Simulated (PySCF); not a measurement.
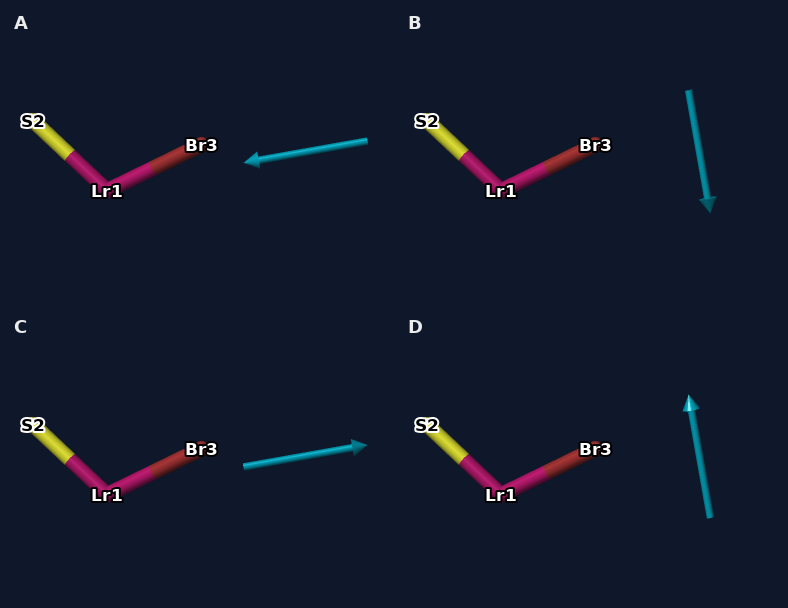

The same molecule four times, each with an arrow. The species is neutral and a spin singlet. The computed structure is the end point of a PBE0/RSC97/def2-TZVP with core potentials optimisation. Properties computed with RKS-based PBE0, Lr Stuttgart RSC 1997 with ECP60, S def2-TZVP, Br def2-TZVP; scalar-relativistic core potentials; density fitting (PySCF 2.14.0).

> Which arrow points along the dipole moment, from the negative to the positive end?

B. The dipole moment is 7.14 D; it points from the side of S2 to the side of Lr1 (the outermost atoms at the two ends).

The search tried a few shapes and spins; others may lie lower.

Timing: the PySCF run behind this (3 atoms in its input) took 2.7 min on 8 threads (processor not recorded).
